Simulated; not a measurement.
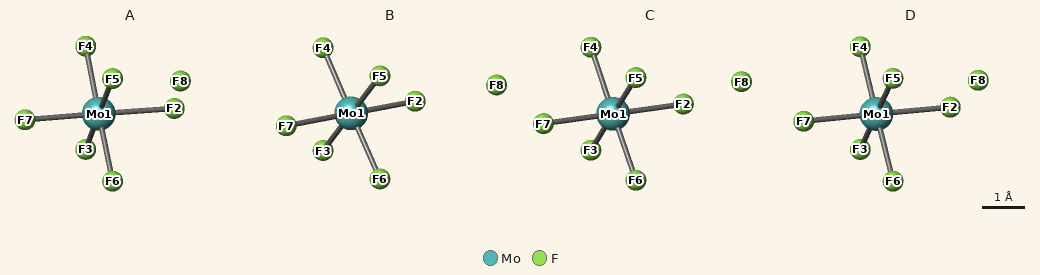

4 geometries from one relaxation of MoF7 (multiplicity 2), in shuffled order. A ball-and-stick model, seen at a tilt.

The run was meant to prepare an end point of a later path (reaction) calculation, from a guessed geometry; whether the relaxed structure still is that end point isn't judged here.

All numbers below come from UKS PBE/def2-SVP. (collinear spin; force threshold 0.03 eV/Å; at most 50 steps)

> Order the frames from highest to lowest energy.

B, C, D, A. They are steps 0, 8, 11, 15, at +0.109 eV, +0.072 eV, +0.024 eV relative to the last. The atom that moves furthest after the best rigid fit is F8 (1.39 Å). Largest moves by element: F 1.39 Å, Mo 0.19 Å. Near-neighbour distances that change, for instance: Mo1–F8 4.150 → 3.237 Å, Mo1–F2 1.810 → 1.867 Å, Mo1–F3 1.842 → 1.836 Å. Over 14 accepted moves (15 points after the start) the energy falls by 0.109 eV. Largest force component: 1.2 eV/Å at the start, 0.015 eV/Å at the end. The line search rejected the trial step at point 14 of the run, counted from 0. The forces were under the threshold at step 3 (counted from 0), but the run went on from there. The run took 83 s on 4 threads of Arm Neoverse V2 (shared host), peak memory 0.35 GiB.

Limits of the set-up: the start holds two separate molecules, 2.3 Å apart at their closest, whose relative position is a soft coordinate and is computed without a dispersion correction.
